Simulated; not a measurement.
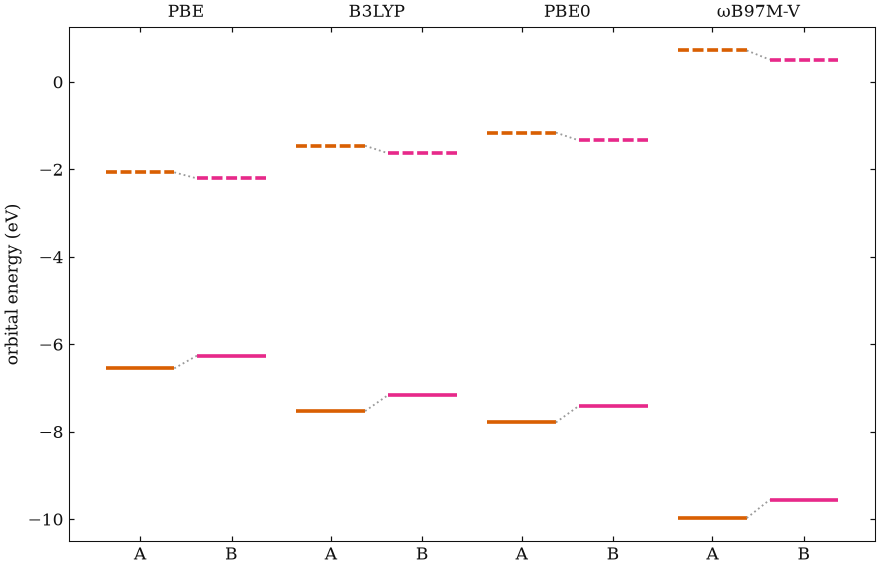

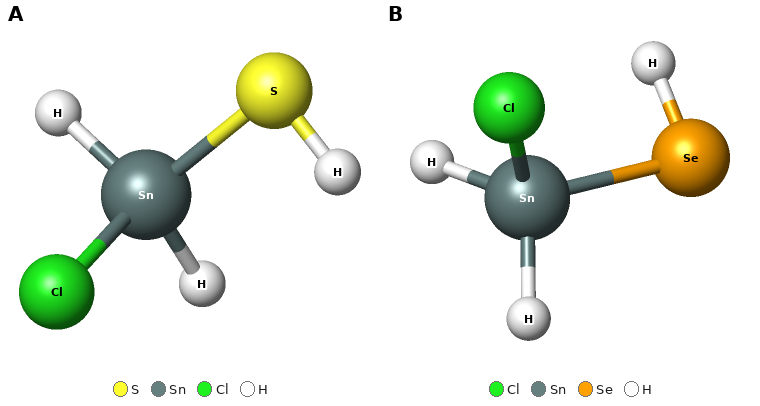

One change: A, SnH₃SCl (SMILES [SH][SnH2][Cl]), becomes B, SnH₃SeCl (SMILES [Cl][SnH2][SeH]). SH on Sn is replaced by SeH. HOMO (solid) and LUMO (dashed) computed in def2-TZVPP at PBE0-D4/def2-TZVP geometries, both minima by their frequencies, gas phase. Empty levels above zero depend strongly on the basis.

### What does the change do to HOMO and LUMO?

PBE: the HOMO rises by 0.29 eV, the LUMO falls by 0.14 eV, and the separation goes from 4.48 to 4.05 eV. B3LYP: the HOMO rises by 0.37 eV, the LUMO falls by 0.17 eV, and the separation goes from 6.07 to 5.53 eV. PBE0: the HOMO rises by 0.38 eV, the LUMO falls by 0.18 eV, and the separation goes from 6.63 to 6.07 eV. ωB97M-V: the HOMO rises by 0.42 eV, the LUMO falls by 0.21 eV, and the separation goes from 10.70 to 10.07 eV.

### Do the functionals agree on the effect?

They agree on the direction for both levels; the HOMO shift lies between 0.29 and 0.42 eV and the LUMO shift between −0.21 and −0.14 eV, while the separations themselves differ by up to 6.2 eV between functionals.

Known limits of this run: core potentials past krypton; spin-orbit coupling is left out, and with Sn it can shift these values.
